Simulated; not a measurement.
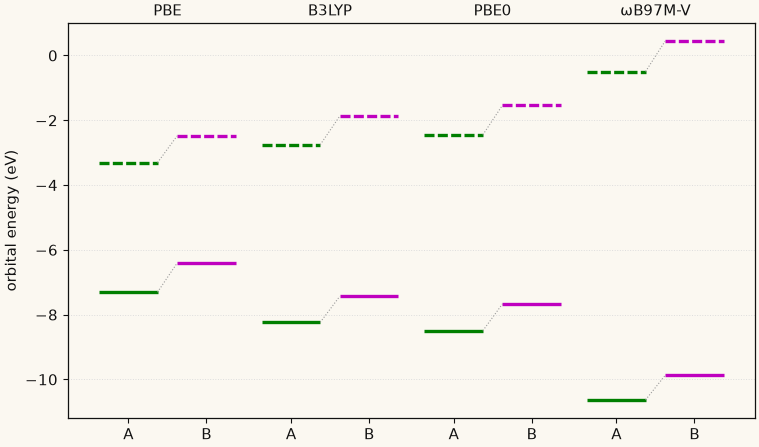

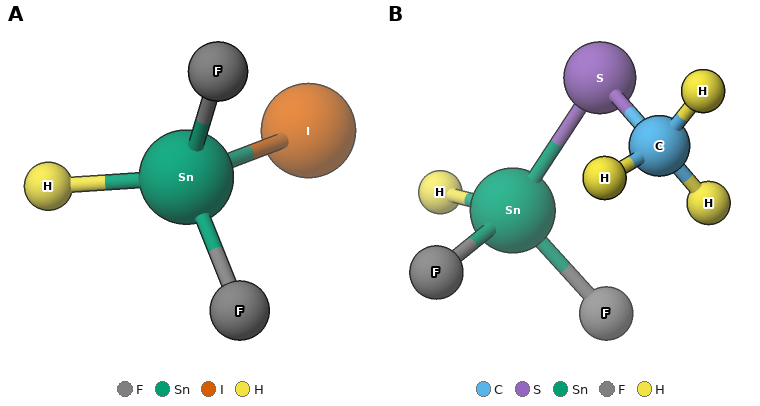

One change: A, SnHIF₂ (SMILES [F][SnH]([F])[I]), becomes B, CH₄F₂SSn (SMILES C[S][SnH]([F])[F]). I on Sn is replaced by CH₃S (bound through S). HOMO (solid) and LUMO (dashed) computed in def2-TZVPP at PBE0-D4/def2-TZVP geometries, both minima by their frequencies, gas phase. Empty levels above zero depend strongly on the basis.

What does the change do to HOMO and LUMO?

PBE: the HOMO rises by 0.90 eV, the LUMO rises by 0.82 eV, and the separation goes from 4.00 to 3.93 eV. B3LYP: the HOMO rises by 0.80 eV, the LUMO rises by 0.88 eV, and the separation goes from 5.48 to 5.56 eV. PBE0: the HOMO rises by 0.82 eV, the LUMO rises by 0.91 eV, and the separation goes from 6.05 to 6.13 eV. ωB97M-V: the HOMO rises by 0.76 eV, the LUMO rises by 0.94 eV, and the separation goes from 10.14 to 10.32 eV.

Do the functionals agree on the effect?

They agree on the direction for both levels; the HOMO shift lies between 0.76 and 0.90 eV and the LUMO shift between 0.82 and 0.94 eV, while the separations themselves differ by up to 6.4 eV between functionals.

Caveats: core potentials past krypton; spin-orbit coupling is left out, and with Sn and I it can shift these values; one conformer of each flexible molecule.
